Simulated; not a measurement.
# BSiHCl+ (triplet): inputs that go wrong

1 input is run for BSiHCl+ (triplet) as typed; the log has to tell whether the result can be used and what must change.

Computed with an electronic-structure code, Gaussian basis. Level: the settings change from run to run.

17 further runs of the same task are left out: 5 that didn't finish, 12 set aside as unsound or not needed. Runs told in other sessions of the task aren't counted.

## Step 1: What is computed

The geometry is a PBE0/def2-TZVP stationary point (not a proven minimum) of the parent state, kept for this charge and spin.

4 atoms, charge 1, spin multiplicity 3.

Atoms are counted from 1 here; the program's logs count them from 0.

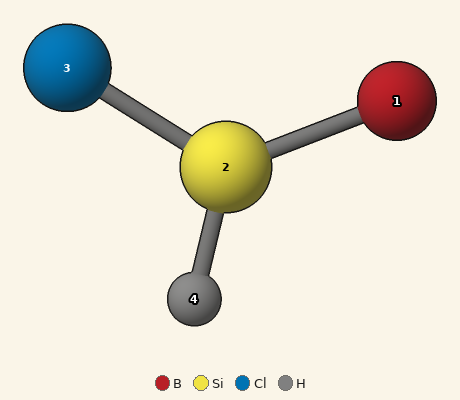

The geometry (boron red, silicon yellow, chlorine blue, hydrogen grey); atoms are numbered from 1 in the order of the file.

## Step 2: Input 1

Contents of in.yaml:

```yaml
crystal:
  periodic: [false, false, false]
  atoms:
    - {symbol: B, position_ang: [0.000000, -0.774798, 2.297978]}
    - {symbol: Si, position_ang: [0.000000, 0.426352, 0.690864]}
    - {symbol: Cl, position_ang: [0.000000, -0.155923, -1.269218]}
    - {symbol: H, position_ang: [0.000000, 1.914765, 0.744971]}
basis:
  gaussian: {orbitals: STO-3G}
total_charge: 1
magnetization: {spin_polarized: false, initial_magnetization: 2}
correlation: {method: sc_nevpt2, electrons: outside_noble_gas, active_space: {window: {electrons: 4, orbitals: 4}, states: [{multiplicity: 3, weights: [1, 1]}], root: 2}}
```

Run with:

```sh
dft run in.yaml --threads 1 --pin off --events-out ev --progress --plain --max-ram 2393MiB
```

Output:

```text
Error: the active space averages no state 2, counted from zero
```

It took 0.03 s on 1 thread of Intel Xeon Platinum 8259CL at 2.50GHz, shared host.

**Diagnosis.** The run was refused. The root asked for lies beyond the states averaged. Fix: average more states or name a lower root.

## Step 3: How the runs ended

```tsv
input	level	ended	cause	time
1	NEVPT2(4,4)/STO-3G	refused	the root asked for lies beyond the states averaged	0.03 s
```

1 refused.
